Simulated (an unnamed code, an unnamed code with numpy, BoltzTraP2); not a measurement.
# LaAs (invented, zincblende type): Seebeck coefficient, 900 K against p-type doping, fitted and tested on a withheld row

System: LaAs (invented, zincblende type), 1 La and 1 As in the cell, space group F-43m. Cell as run: a = 4.815, b = 4.815, c = 4.815 Å, angles 60.0, 60.0, 60.0°, 2 atoms. From the study “Carriers in LaAs (invented, zincblende type)”.

Method: DFT PBE, scalar-relativistic, plane waves, PAW (unnamed code). Settings shared by all rows: cutoff 420 eV. A second conduction valley lies only 0.017 eV higher, about kT at 300 K or less and within the error of the functional, so it shares the electrons and the place of the minimum is not settled. Semilocal functionals usually give gaps that are too small, and light masses that are too light along with them. Spin–orbit coupling is left out, which can shift and split bands of the heavier elements. The structure was built on a prototype and is not known to exist; its stability against other structures was not tested.

Boltzmann transport in rigid bands with a constant relaxation time, without phonon drag. Mean of the diagonal.

Results; the value marked ? is withheld:

```csv
p-type doping (cm⁻³),"Seebeck coefficient, 900 K (μV/K)"
1.000e17,372.3
1.000e18,770.7
3.000e18,717.5
1.000e19,618.9
3.000e19,524.7
1.000e20,421.0
3.000e20,326.4
1.000e21,?
```

**Question.** What Seebeck coefficient, 900 K should the row at p-type doping = 1.000e21 cm⁻³ hold? Fit a suitable law to the other rows.

**Law.** For a non-degenerate semiconductor the Seebeck coefficient moves by (k/e) ln 10 = 198 μV/K for each decade of carriers, a straight line in log10 n. Only rows with |S| over 200 μV/K (a picked bound, near the onset of degeneracy) and past any maximum of |S| are used. In symbols, S = c0 + c1 log10 n, with Seebeck coefficient, 900 K in μV/K.

**Fit.** Least squares on 5 rows: the means are 19.4862 for log10 n and 521.7 for the value; the sums about the means are Sxx = 2.50063 and Sxy = -490.13. So c1 = Sxy/Sxx = -196.002 and c0 = 521.7 − c1 × 19.4862 = 4341.04.

```csv
p-type doping (cm⁻³),log10 n,computed,fit,computed − fit
3.000e18,18.477,717.5,719.51,-2.01
1.000e19,19,618.9,617.00,1.90
3.000e19,19.477,524.7,523.51,1.19
1.000e20,20,421.0,421.00,0.00
3.000e20,20.477,326.4,327.51,-1.11
```

The slope is -196 μV/K a decade, 99 % of the non-degenerate 198.

**Prediction.** At p-type doping = 1.000e21 cm⁻³, log10 n = 21, so the law predicts 225.00 μV/K. The computed value is 222.9 μV/K, 2.10 below the prediction (0.9 % of it). The row lies beyond the fitted rows, so this is an extrapolation. The miss is 1.5 times the rms residual of the fit, 1.43.

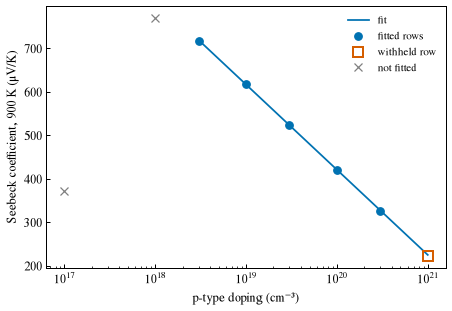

The rows, the fitted law and the withheld row.

Measured cost of this study's runs, whether or not they are used above (unnamed code, PBE, LaAs, 2 atoms, cutoff 420 eV), all on 2 threads of Intel Xeon Platinum 8488C (Sapphire Rapids), shared host:

| run | k-mesh | dense mesh | runs | wall time |
| --- | --- | --- | --- | --- |
| SCF | 4×4×4 | – | 1 | 1.1 s |
| cell relaxation | 6×6×6 | – | 1 | 24 s |
| SCF | 6×6×6 | – | 1 | 2.1 s |
| cell relaxation | 8×8×8 | – | 2 | 5 to 6.2 s each |
| SCF | 8×8×8 | – | 1 | 6.2 s |
| SCF, dense-mesh levels and bands, from a saved state | 8×8×8 | 16×16×16 | 1 | 8.1 s |
| SCF and states at listed k-points, from a saved state | 8×8×8 | – | 3 | 3.1 to 13 s each |

[Launcher and loader lines and one remark on files are left out of these logs.]

[Logs are printed without paths, hosts, clocks, repeated set-up lines and the standing remarks that a program may print on its own settings, such as how far it seeks lower states.]

[Hosts, paths, dates, database ids (printed as entryN), source tags and the programs' standing remarks are cut or masked in the printed files.]
